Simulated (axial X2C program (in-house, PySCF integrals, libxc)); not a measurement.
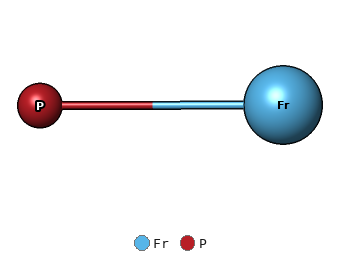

Fig. 1: The molecule at the reference distance of 3.530 Å.

## Run report: FrP⁻, relativistic diatomic calculation

FrP⁻, single determinant with Ω = 3/2. Computed at this level: HF, two-component X2C with atomic mean-field Coulomb and Gaunt terms, Fr dyall-acv3z, P dyall-av3z (cores contracted) (axial X2C program (in-house, PySCF integrals, libxc)).

## Input
```
{"zs": [87, 15], "q": -1, "bas": ["dyall-acv3z", "dyall-av3z"], "levels": ["PBE0", "HF", "PBE"], "cc": true, "r0": 3.2, "thr": -2.0, "nmax": 90, "npts": 10, "nst": 2, "ntry": 6}
```

The line is the task of a batch: nuclear charges, charge, bases, the levels to run, a first guess of the distance and further settings. This report covers HF with spin-orbit coupling. The log is that of the reference distance 3.53 Å.

The run was one of a batch that the task file lists, launched with:
```bash
python <driver script> task.json out
```

## Log
```
two-component X2C + atomic mean field  HF
basis functions 252  fitting functions 1299  grid points 5087
iter        total energy     max residual
   1     -24615.482216845     1.23e+00
   2     -24615.517306602     1.11e-02
   3     -24615.518424729     2.71e-02
   4     -24615.518714698     8.22e-03
   5     -24615.518803854     2.96e-03
   6     -24615.518845878     4.65e-03
   7     -24615.518859540     1.54e-03
   8     -24615.518863014     3.12e-04
   9     -24615.518864266     5.91e-04
  10     -24615.518864888     2.91e-04
  11     -24615.518865181     3.17e-05
  12     -24615.518865272     1.00e-04
  13     -24615.518865289     4.41e-05
  14     -24615.518865293     5.84e-06
  15     -24615.518865295     1.56e-05
  16     -24615.518865297     1.97e-05
  17     -24615.518865299     1.13e-05
  18     -24615.518865301     3.85e-06
  19     -24615.518865303     1.31e-05
  20     -24615.518865304     1.23e-05
  21     -24615.518865305     4.82e-06
  22     -24615.518865305     6.14e-07
converged
one-electron -33919.08210768  Coulomb 9588.16331392  exact exchange -455.20995451  xc functional 0.00000000  nuclear repulsion 195.63066863  atomic mean-field constant -25.02078566
correlated 15  virtual 315  natural virtual 90  E(MP2) -0.259593474  MP2 remainder -0.017547742
iter   CCSD correlation   residual
   1     -0.267440249   1.15e-01
   2     -0.275285819   3.83e-02
   3     -0.275832177   1.18e-02
   4     -0.275888774   4.73e-03
   5     -0.275885965   1.43e-03
   6     -0.275882989   5.59e-04
   7     -0.275882693   2.17e-04
   8     -0.275883092   9.03e-05
   9     -0.275882730   4.26e-05
  10     -0.275882726   2.10e-05
  11     -0.275882664   1.02e-05
  12     -0.275882659   5.55e-06
(T) -0.009785521634582546  T1 0.0208  D1 0.0644  max T2 0.061
```

## The points of the curve

| R (Å) | E (hartree) | dipole (D; origin at the first atom, positive when the second is positive) | highest filled (eV) | lowest empty (eV) |
| --- | --- | --- | --- | --- |
| 3.318 | −24615.515527 | 0.37 | −0.38 | 1.15 |
| 3.424 | −24615.517707 | −0.59 | −0.42 | 1.15 |
| 3.530 | −24615.518865 | −1.53 | −0.46 | 1.15 |
| 3.654 | −24615.519262 | −2.59 | −0.51 | 1.15 |
| 3.777 | −24615.518923 | −3.64 | −0.56 | 1.16 |

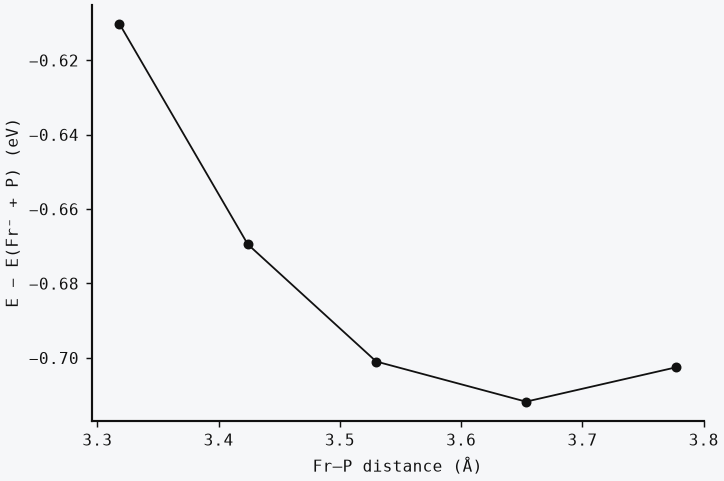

Fig. 2: Energy at 5 bond lengths, for one set of occupations held fixed; the line joins the points. A polynomial of degree 3 through 5 points gives rₑ = 3.651 Å, ωₑ = 114.4 cm⁻¹ and Bₑ = 0.04650 cm⁻¹. The minimum lies 0.71 eV below Fr⁻ + P, each computed as one determinant at the same level.

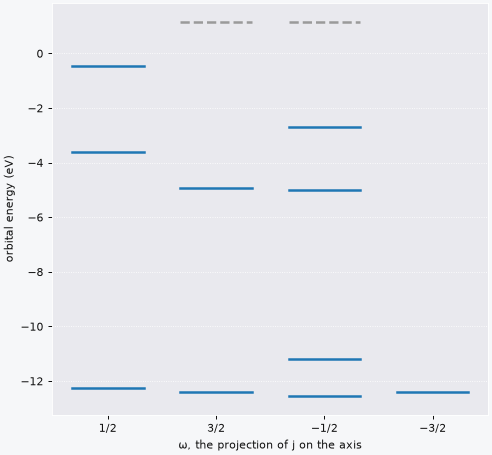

Fig. 3: Orbital energies near the frontier at 3.53 Å, filled (solid) and empty (dashed). The highest filled spinor (1/2; 68 % Fr s, 29 % Fr p) lies at −0.46 eV, the lowest empty one (−1/2; 100 % Fr p) at 1.15 eV.

## Results in brief

- outcome: converged
- bond length rₑ: 3.651 Å
- ωₑ: 114.4 cm⁻¹
- energy at the minimum: −24615.51926 hartree
- depth below the fragments: 0.71 eV
- hardware: 1 thread of INTEL XEON PLATINUM @ 2.30GHz (Emerald Rapids), 24 GiB of memory available, shared host
- wall time: 13 s
- peak memory: 1.1 GiB

## Remarks

Hartree–Fock lacks correlation, so it usually binds too weakly. To bear in mind: 5 of the 10 points asked for were kept.
